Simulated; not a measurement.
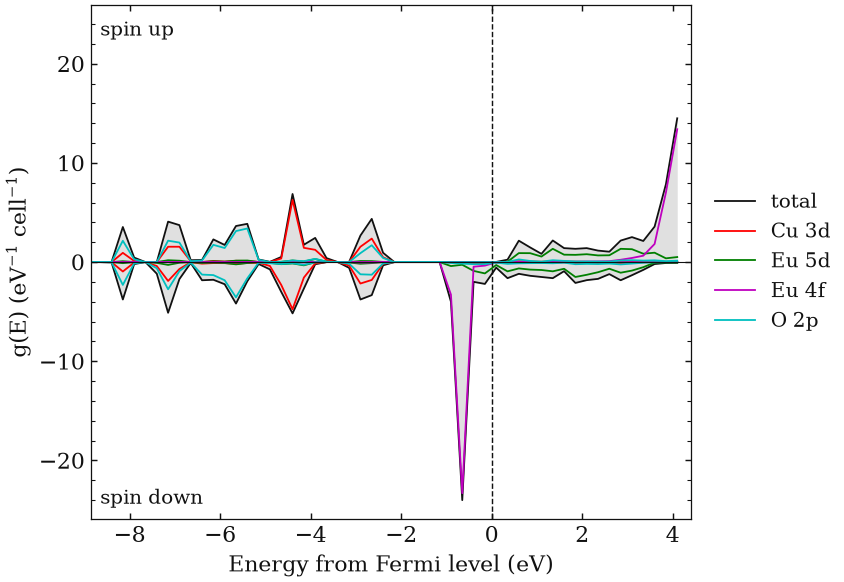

Density of states. Energies are counted from the Fermi level. The partial curves are projected on Löwdin-orthogonalised atomic shells. Spin-down states are drawn negative.

Calculation on Li₂EuCuO₂, space group I4mm, 6 atoms in the cell.

Method: DFT with PBE, PAW plane waves, spin-polarised, 6×6×6 k mesh, Fermi-Dirac smearing of 0.1 eV.

Q: What is the density of states at the Fermi level?

A: It is a half-metal: only one spin has states at the Fermi level. The density of states at the Fermi level isn't well fixed here: it changes fast, and within 0.3 eV it runs from 0.58 to 2.2 per eV and cell.

Q: How spin-polarised are the states at the Fermi level?

A: At the Fermi level spin up gives about 0.009 and spin down about 1.4 states per eV, a polarisation (up − down)/(up + down) of about −1.0.

Q: Where is the centre of the Cu 3d band?

A: Over the range shown, the centre of the Cu 3d weight lies 4.4 eV below the Fermi level, and the shell is essentially full. The centres of the two spins are 0.0 eV apart (the exchange splitting).

The structure was built from a prototype or by substitution, so it need not be a known phase. The atoms aren't at rest in this cell (largest force 8.3 eV/Å), so the relaxed material can differ. The cell is at 15 GPa in this functional. Spin-orbit coupling is left out, which matters for Eu.

The run behind this (6 atoms in its input) took 68 s of wall time on one thread (processor not recorded). The program was a development build.
